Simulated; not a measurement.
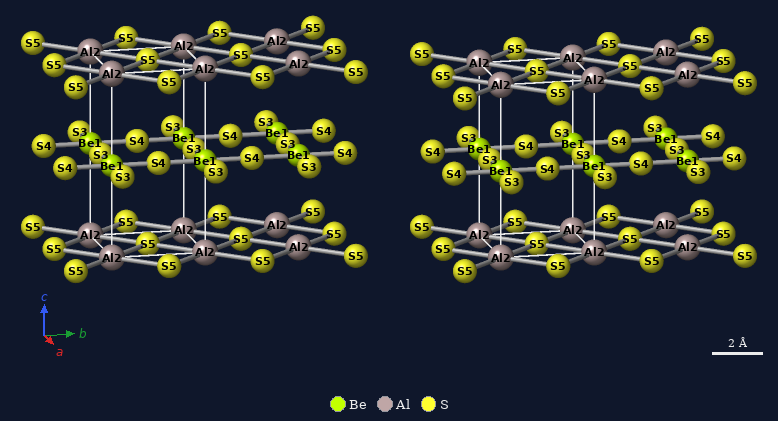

Two geometries of crystalline BeAlS3 (a generated structure, set up in P4/mmm), drawn at one scale. One is the start of a relaxation, the other its converged end. The picture is a ball-and-stick view of the cell of the calculation, repeated 1 × 2 × 1 with one cell outlined, seen slightly off an axis.

All numbers below come from DFT PBE, scalar-relativistic, plane waves, PAW. Set-up: plane-wave cutoff 420 eV; k-point mesh 10 × 10 × 6; occupations gaussian; smearing width 0.1 eV; no spin polarisation; cell and atoms relaxed; force threshold 0.01 eV/Å; at most 80 steps.

Which of the two is the end point?

The left one is the relaxed one. The atoms keep their places relative to the cell (all moves are under 0.005 Å). Cell: a = b 3.898 → 3.896 Å (0.0 %), c 7.233 → 7.698 Å (+6.4 %). Volume +6.3 %. The space group stays P4/mmm (No. 123). Over 4 accepted moves (5 points after the start) the energy falls by 1.9 meV per atom. All forces vanish by symmetry, so only the cell relaxes. Pressure: 0.02 GPa at the start and 0.00 GPa at the end. The SCF was repeated once at an unchanged geometry on a basis and grid sized afresh for the cell, which shifted the energy by 0.1 meV per atom at most.

Timing: the PBE cell relaxation behind this (5 atoms in its input) took 75 s of wall time on one thread of Intel Xeon Platinum 8259CL (Skylake/Cascade Lake), with a peak memory of 0.5 GiB. Command: `dft run input.yaml --threads 1 --pin off --max-ram 2560MiB --backend cpu --events-out ev --progress --plain --runs-dir out`. The host was shared, so the time is rough. The program was a development build.
